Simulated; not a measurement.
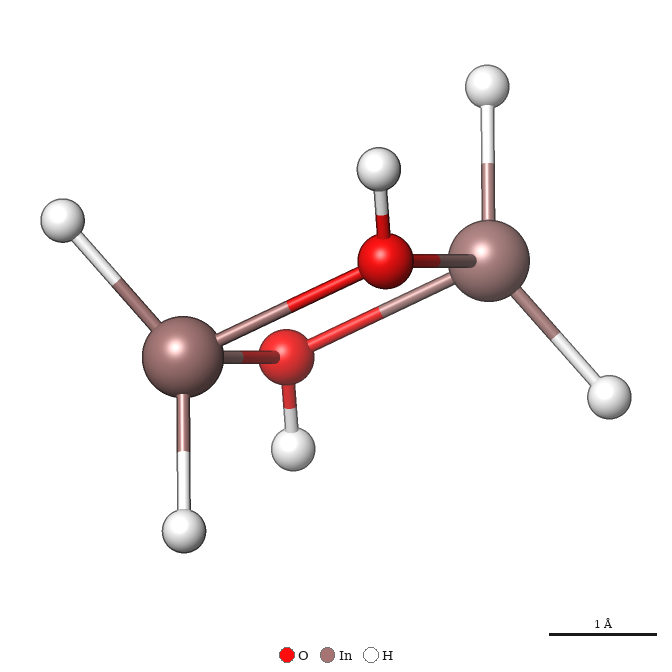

Starting geometry of the run.

Input:

```yaml
crystal:
  periodic: [false, false, false]
  atoms:
    - {symbol: O, position_ang: [-0.710376, 0.825881, -0.843139]}
    - {symbol: In, position_ang: [1.091686, -0.311275, -1.224916]}
    - {symbol: O, position_ang: [0.711665, -0.823909, 0.843745]}
    - {symbol: In, position_ang: [-1.092549, 0.310342, 1.224368]}
    - {symbol: H, position_ang: [-0.631013, 1.767238, -1.011160]}
    - {symbol: H, position_ang: [2.347349, 0.850431, -1.290049]}
    - {symbol: H, position_ang: [0.685822, -1.715851, -2.115322]}
    - {symbol: H, position_ang: [0.634948, -1.765049, 1.014162]}
    - {symbol: H, position_ang: [-2.347084, -0.852742, 1.285769]}
    - {symbol: H, position_ang: [-0.690457, 1.714923, 2.116532]}
basis:
  gaussian: {orbitals: def2-SVP}
hamiltonian: {xc: {name: r2SCAN}, dispersion: d3bjatm}
md: {timestep: 1 fs, n_steps: 20, ensemble: nve, temperature: 1000, initial_velocities: maxwell_boltzmann, seed: 116}
```

It was started with:

```sh
dft run in.yaml --threads 4 --pin off --events-out ev --progress --plain --max-ram 10444MiB
```

Result (its end):

```
mean field -14538.66128016 eV, -534.2859473875 hartree, gradient 1.0e-5 eV, S^2 0.000000; 0 other end points of the search recorded, 0 dependent functions left out
the calculation of the forces begins
reference -14538.66130048 eV, -534.2859481341 hartree; 32, 32 occupied and 78, 78 virtual orbitals, 1266 factors
md step    19: t =    19.00 fs  T =   457.4 K  F+E_penalty+E_count = -14538.71845434 eV  E_kin = 0.473000 eV  conserved = -14538.24545437 eV  (28 SCF iters, 3 dispersion substeps)
these checks for a lower state are left out or cut short: starts, cluster_reference, orbital_swaps, neighbouring_geometries, increment
1266 factors; their error is unknown
mean field -14538.62787130 eV, -534.2847196343 hartree, gradient 1.0e-5 eV, S^2 0.000000; 0 other end points of the search recorded, 0 dependent functions left out
the calculation of the forces begins
reference -14538.62789169 eV, -534.2847203837 hartree; 32, 32 occupied and 78, 78 virtual orbitals, 1266 factors
1266 factors; their error is unknown
mean field -14538.62787130 eV, -534.2847196343 hartree, gradient 1.0e-5 eV, S^2 0.000000; 1 other end points of the search recorded, 0 dependent functions left out
the calculation of the forces begins
reference -14538.62789169 eV, -534.2847203837 hartree; 32, 32 occupied and 78, 78 virtual orbitals, 1266 factors
md step    20: t =    20.00 fs  T =   426.6 K  F+E_penalty+E_count = -14538.68509820 eV  E_kin = 0.441114 eV  conserved = -14538.24398469 eV  (27 SCF iters, 3 dispersion substeps)
Total energy: -14538.68511860 eV, -534.2868234337 hartree
Atom 0 at    -0.698471     0.708003    -0.886763 Å, force    -0.972323     1.458556     0.123486 eV/Å
Atom 1 at     1.070004    -0.291028    -1.183712 Å, force     0.949903    -0.975707    -2.317429 eV/Å
Atom 2 at     0.615943    -0.880693     0.721096 Å, force     0.633705    -1.193331     1.700234 eV/Å
Atom 3 at    -1.064006     0.311793     1.207768 Å, force    -0.743205    -0.493053     0.125591 eV/Å
Atom 4 at    -0.538695     1.669590    -0.868008 Å, force    -0.270179    -0.218598    -0.202667 eV/Å
Atom 5 at     2.502013     0.562185    -1.221150 Å, force     0.648112     0.561617     0.188759 eV/Å
Atom 6 at     0.513633    -1.287442    -2.485757 Å, force     0.112772    -0.335849     0.129097 eV/Å
Atom 7 at     0.985805    -1.620597     1.242685 Å, force    -0.293289     0.528345    -0.383676 eV/Å
Atom 8 at    -2.138350    -0.925082     1.604443 Å, force    -0.328885    -0.157045     0.105302 eV/Å
Atom 9 at    -0.776020     1.900940     1.564243 Å, force     0.263390     0.825066     0.531303 eV/Å
Dipole moment:     0.086046     0.054816     0.495085 e Å
```

The run converged.

The run behind this (10 atoms in its input) took 2.5 min of wall time on 4 threads of Intel Xeon at 2.5 GHz. The host was shared with other jobs. The program was a development build.
